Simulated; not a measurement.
# From HSE06 to G0W0: ZrSe2/ZrSe2 (1T multilayer), part 2 of 2

How far does one-shot GW move the HSE06 gap of ZrSe2/ZrSe2 (1T multilayer)?

HSE06, then G0W0 on it, plane waves, PAW. Known limits of the many-body steps: not at the basis limit; coarse mesh for a sheet; no spin-orbit coupling.

So far. Step 2 (The starting point: HSE06): The gap is indirect, with the least direct gap 0.89 eV higher.

In doubt: masses and optical values from hybrid runs of this build are listed as unsure, which bears on the screening that GW takes from such a start.

## Step 3: One-shot GW

Now the one-shot GW correction: screening in the RPA, then the self-energy of the levels asked for. This step takes PAW set soft_1 files.

This step: G0W0 on HSE06, plane waves, PAW; PAW set soft_1.

input.yaml reads:

```yaml
crystal:
  lattice:
    - [3.7126241146, 0.0, 0.0]
    - [-1.8563120573, 3.2152267979, 0.0]
    - [0.0, 0.0, 41.4]
  atoms:
    - { symbol: Zr, position: [0.0, 0.0, 0.4281342289] }
    - { symbol: Se, position: [0.3333333333, 0.6666666667, 0.4661160946] }
    - { symbol: Se, position: [0.6666666667, 0.3333333333, 0.39033827] }
    - { symbol: Zr, position: [0.0, 0.0, 0.5718657711] }
    - { symbol: Se, position: [0.3333333333, 0.6666666667, 0.60966173] }
    - { symbol: Se, position: [0.6666666667, 0.3333333333, 0.5338839054] }
  periodic: [true, true, false]
kpoints:
  mp_grid: { grid: [6, 6, 1] }
hamiltonian:
  xc: hse06
  pseudopotentials: { kind: paw, paw: { folder: soft_1 } }
scf:
  occupations: { method: fixed }
gw:
  n_empty_bands: 273
  ecut_chi: 39
  qp_bands: [v2, c2]
  qp_kpoints: band_edges
  screening: { model: contour_deformation }
```

On the command line:

```bash
> dft run input.yaml --threads 4 --pin off --max-ram 17510MiB --backend cpu --events-out ev --progress --plain --runs-dir out
```

Numbers of over 12 decimals in the logs are rounded to 6 here.

Log:

```text
[...]
Crystal: 6 atoms, lattice volume = 494.189 Å³
Basis set: ecut = 420 eV, 9715 PW (Γ)
Bands: 53, of which v1, the nominal top of the filled ones, is band 44 counted from 1 (43 counted from 0)
Symmetry: 12 space group operations
[...]
k-points: 7 of 36
[...]
SCF iter   9: F=-30251.990577 eV  HF=-30251.990582 eV  |F-HF|=4.87e-6  |Δ(HF+E_count)|=   1.67e-6  Δρ=2.37e-5  dr2=4.99e-6  ethr=3.34e-8  ⟨swp⟩=4.3  Hψ=1243  notcnv=0  defer=1
SCF 1 stopped early in 9 iterations: F = -30251.990577 eV  dr2 = 4.99e-6
[...]
Frozen-core exchange: fock
SCF iter   1: F=—  HF=-30263.348580 eV  |F-HF|=—  |Δ(HF+E_count)|=         —  Δρ=5.05e-3  dr2=4.24e-1  ethr=5.68e-8  ⟨swp⟩=14.1  Hψ=2329  notcnv=0
[...]
SCF iter   7: F=-30263.260112 eV  HF=-30263.260114 eV  |F-HF|=1.92e-6  |Δ(HF+E_count)|=   4.00e-5  Δρ=1.34e-5  dr2=1.16e-5  ethr=5.68e-8  ⟨swp⟩=4.0  Hψ=974  notcnv=0
SCF 2 stopped early in 7 iterations: F = -30263.260112 eV  dr2 = 1.16e-5
hybrid outer 1: dexx = +3.215e-2 eV, tail = 2.50e-4 eV
[...]
Frozen-core exchange: fock
SCF iter   1: F=—  HF=-30263.260626 eV  |F-HF|=—  |Δ(HF+E_count)|=         —  Δρ=3.09e-5  dr2=8.71e-6  ethr=1.42e-6  ⟨swp⟩=2.4  Hψ=822  notcnv=0
[...]
SCF iter   5: F=-30263.260631 eV  HF=-30263.260631 eV  |F-HF|=6.45e-9  |Δ(HF+E_count)|=   2.04e-8  Δρ=7.53e-7  dr2=1.50e-8  ethr=5.05e-12  ⟨swp⟩=3.4  Hψ=1802  notcnv=0
SCF 3 converged in 5 iterations: F = -30263.260631 eV  dr2 = 1.50e-8
[...]
NSCF: frozen V_eff on 7 k-points
Exchange-term sweep: 0 of 7 (spin, k) points
Exchange-term sweep: 1 of 7 (spin, k) points, by pair densities for want of memory
Exchange-term sweep: 2 of 7 (spin, k) points, by pair densities for want of memory
Exchange-term sweep: 3 of 7 (spin, k) points, by pair densities for want of memory
Exchange-term sweep: 4 of 7 (spin, k) points, by pair densities for want of memory
Exchange-term sweep: 5 of 7 (spin, k) points, by pair densities for want of memory
Exchange-term sweep: 6 of 7 (spin, k) points, by pair densities for want of memory
Exchange-term sweep: 7 of 7 (spin, k) points, by pair densities for want of memory
G₀W₀ screening: q 1/7
[... further progress lines ...]
[...]
Free energy (F): -30263.260631 eV
Frozen-core exchange: fock
[...]
Internal energy: -30263.260631 eV  (E = F + TS)
E sigma→0 (E₀):  -30263.260631 eV
Fermi energy:    -5.957910 eV
[...]
--- Band table (eV; the first three rows and the last of 7) ---
  k-point 0: bands = [... 40 lower, -6.1139, -6.1139, -5.9579, -5.9579, -4.1832, -4.1832, -4.1587, -4.1587]
  k-point 1: bands = [... 40 lower, -7.1764, -6.8719, -6.6782, -6.4641, -4.2545, -4.2471, -3.3189, -3.3025]
  k-point 2: bands = [... 40 lower, -7.7856, -7.4024, -7.1651, -7.0773, -4.8369, -4.7330, -2.6015, -2.5236]
  k-point 6: bands = [... 40 lower, -8.6318, -8.4033, -8.4033, -8.1898, -3.2530, -3.2037, -2.8027, -2.8027]
  the weakly bound empty levels are not read free of the cell's end (exact_exchange)
  guard bands above this table: 5 of the run's 53 bands. The solve was not asked for them (output.publish_guard_bands: true or output.eigenvalues: true publishes all)
--- G₀W₀: contour deformation, 7 samples at zero and on the imaginary axis and 2 off it, 36 q-points, 273 empty bands' worth ---
  eigenvalues of the whole cell's RPA ε∞ on this k-mesh (on a slab, of 1 + 4πα/V) = 1.2389, 4.5805, 4.5805; static W/v taken at q = 0 is 0.387654
  bands read: the sum over 317 bands ends inside a degenerate multiplet in 2 slots, whose members it reads at an even weight; the widest, k=0: bands 317 to 318 (counted from 1) at 1/2 each
  gw.qp_kpoints: band_edges: 4 of 7 stored k-points solved, in 1 pass; an edge of the gap read off the rows below is read off those points alone
    valence top: of the k-points left out ik 4 came nearest to being solved in a further pass, in band 44 (counted from 1, as in the quasiparticle table): it holds the edge there only if its correction is more favourable than any solved in that band by at least 0.964 eV; those differ by 0.058 eV
    conduction bottom: of the k-points left out ik 5 came nearest to being solved in a further pass, in band 45 (counted from 1, as in the quasiparticle table): it holds the edge there only if its correction is more favourable than any solved in that band by at least 0.932 eV; those differ by 0.078 eV
    ik  band        ε_KS         Σx   Σc(E_QP)       V_xc       Z   E_QP_lin       E_QP  E_QP is
     0    43     -5.9579   -17.6412     1.6696   -16.2822  0.7676    -5.6493    -5.6473  root
     0    44     -5.9579   -17.6412     1.6696   -16.2822  0.7676    -5.6493    -5.6473  root
     0    45     -4.1832   -10.2130    -4.2555   -15.0750  0.7483    -3.5650    -3.5768  root
     0    46     -4.1832   -10.2130    -4.2555   -15.0750  0.7483    -3.5650    -3.5768  root
     1    43     -6.6782   -17.0753     1.5285   -15.8158  0.7601    -6.4108    -6.4092  root
     1    44     -6.4641   -17.1627     1.8032   -15.6249  0.7606    -6.2003    -6.1987  root
     1    45     -4.2545    -9.9667    -4.0528   -14.5861  0.7502    -3.6777    -3.6879  root
     1    46     -4.2471   -10.0508    -4.0145   -14.6432  0.7513    -3.6587    -3.6692  root
     2    43     -7.1651   -17.3833     1.8943   -15.7396  0.7560    -6.9160    -6.9144  root
     2    44     -7.0773   -17.3224     1.9898   -15.5920  0.7532    -6.8195    -6.8179  root
     2    45     -4.8369    -9.6326    -3.7582   -13.9189  0.7573    -4.3009    -4.3089  root
     2    46     -4.7330    -9.8417    -3.7162   -14.1096  0.7570    -4.1724    -4.1814  root
     3    43     -7.3923   -17.2357     2.0732   -15.4004  0.7500    -7.1561    -7.1544  root
     3    44     -7.1515   -17.6574     2.0728   -15.8376  0.7573    -6.9001    -6.8985  root
     3    45     -5.0749    -9.7369    -3.6048   -13.8706  0.7591    -4.5383    -4.5461  root
     3    46     -4.9481    -9.9909    -3.5698   -14.1175  0.7584    -4.3824    -4.3913  root
```

Run time: 12 min. Hardware: 4 threads of Arm Neoverse V2, shared host; peak memory 8.7 GiB.

Numbers from this step:

```
bands summed                                 : 317
plane waves in the screening matrix          : 241
q-points in the mesh                         : 36
G0W0 gap on the mesh                         : 1.101 eV
k of the valence top                         : 0, 0, 0
k of the conduction bottom                   : 0, -0.5, 0
starting gap on the mesh                     : 0.8830 eV
Z at the valence top                         : 0.7676
Z at the conduction bottom                   : 0.7591
least direct G0W0 gap on the computed points : 2.070 eV
```

The gap on the mesh goes from 0.88 eV to 1.10 eV, a correction of +0.22 eV. Between the two edge states, bare exchange in place of the xc potential would open the gap by 5.49 eV, and correlation takes back 5.27 eV.

Limits: finite bands, cutoff and mesh; coarse mesh for a sheet; no spin-orbit coupling. v1 is the top filled band, c1 the lowest empty one. The levels before and after the correction (eV, zero at the valence-band top of each column):

```
       conduction bottom  valence top
HSE06               0.88         0.00
 G0W0               1.10         0.00
```

```
               level  occupation  energy (eV)
HSE06        Γ v2-v1           2        0.000
HSE06        Γ c1-c2           0        1.775
HSE06  (0 -0.5 0) v2           2       -1.434
HSE06  (0 -0.5 0) v1           2       -1.194
HSE06  (0 -0.5 0) c1           0        0.883
HSE06  (0 -0.5 0) c2           0        1.010
 G0W0        Γ v2-v1           2        0.000
 G0W0        Γ c1-c2           0        2.070
 G0W0  (0 -0.5 0) v2           2       -1.507
 G0W0  (0 -0.5 0) v1           2       -1.251
 G0W0  (0 -0.5 0) c1           0        1.101
 G0W0  (0 -0.5 0) c2           0        1.256
```

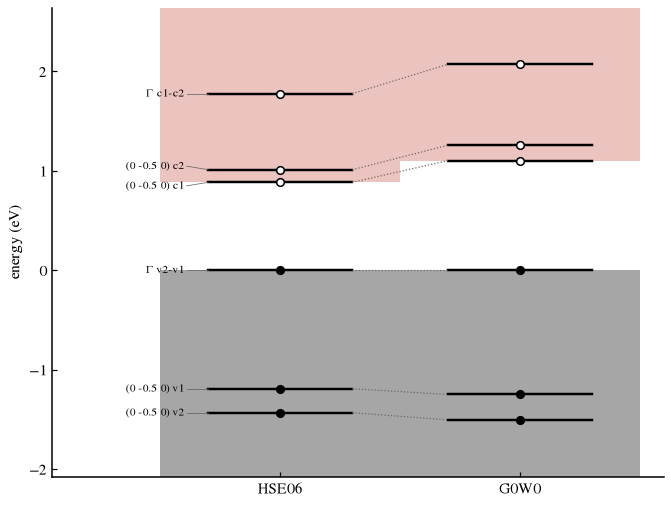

Levels before and after the correction. Shaded: valence and conduction bands. Filled marks are occupied levels, open marks empty ones.

The parts of the quasiparticle energy at the two band edges (eV; QP = start + Σx + Σc − Vxc):

```
 run               edge  start      Σx     Σc     Vxc     Z     QP
G0W0        valence top  -5.96  -17.64   1.67  -16.28  0.77  -5.65
G0W0  conduction bottom  -5.07   -9.74  -3.60  -13.87  0.76  -4.55
```

For a hybrid start, Vxc holds its share of exact exchange.

## Step 4: Results

| Item | Value |
| --- | --- |
| HSE06 gap | 0.88 eV, indirect |
| G0W0 gap on the mesh | 1.10 eV, from k = Γ to k = (0.000, -0.500, 0.000) |
| GW settings | 6×6×1 mesh, 273 empty bands, screening to 39 eV, PAW set soft_1 files |
| known limits | not at the basis limit; coarse mesh for a sheet; no spin-orbit coupling |

**Reading.** G0W0 changes the gap by +0.22 eV, from 0.88 eV to 1.10 eV on the mesh: the valence edge shifts by +0.31 eV and the conduction edge by +0.53 eV on the run's own scale; in a sheet such absolute shifts are far from their band limit. Z is 0.77 and 0.76 at the edges, as usual for well-defined quasiparticles. The GW step took 12 min, about 5.0 times the 2.4 min of the HSE06 step. Bands and cutoff are finite, so the gap is not at the basis limit. The miss can reach some tenths of an eV and take either sign; the mesh is an error of its own. Mesh or cutoff lie under what a gap needs, so these runs test behaviour and cost; their gaps are not to be quoted. The mesh in the plane is coarse for a sheet; gap and any exciton binding can still move on denser ones. The many-body steps are scalar-relativistic: spin-orbit coupling is not in them.

[Paths, hosts, dates, memory and timing lines, banners, echoed tables and standing remarks are left out of the program output.]

[Logs are printed without paths, hosts, clocks, repeated set-up lines and the standing remarks that a program may print on its own settings, such as how far it seeks lower states.]

[Runs of the session that timed out or met a known fault of the program may be left out.]

[Cells called generated may have been cut or substituted from an entry of the Crystallography Open Database or the Materials Project.]

[Hosts, paths, dates, database ids (printed as entryN), source tags and the programs' standing remarks are cut or masked in the printed files.]
